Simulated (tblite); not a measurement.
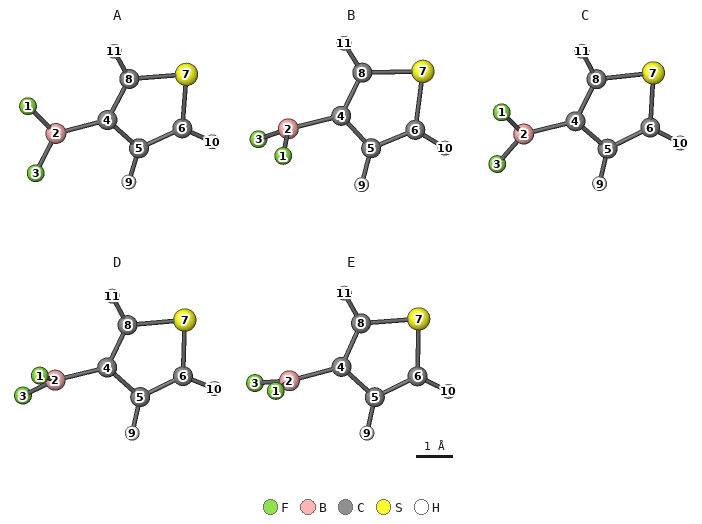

5 geometries from one relaxation of C₄H₃BF₂S, in shuffled order. The picture is a ball-and-stick view, seen at a tilt.

The calculation used tblite 0.8.0, GFN2-xTB geometry optimisation, gas phase. 

**Order the frames from highest to lowest energy.**

B, E, D, C, A. They are steps 0, 24, 36, 41, 69, at +118.1 kJ/mol, +20.5 kJ/mol, +15.8 kJ/mol, +6.74 kJ/mol relative to the last. Over 69 geometry steps the energy falls by 118.1 kJ/mol. The atom that moves furthest after the best rigid fit is F1 (1.61 Å). By element the largest moves are F 1.61 Å, H 0.42 Å, C 0.26 Å, S 0.24 Å, B 0.14 Å. Some distances before and after: F1–B2 1.452 → 1.322 Å, B2–F3 1.424 → 1.321 Å, S7–C8 1.801 → 1.705 Å, C4–C5 1.373 → 1.429 Å. Among the angles between lasting bonds that change: F1–B2–C4 114.7° → 122.9°, F1–B2–F3 119.5° → 114.1°, S7–C8–H11 125.0° → 119.9°. The run took 0.37 s on 1 thread of Intel(R) Xeon(R) Platinum 8488C, with other jobs on the host.
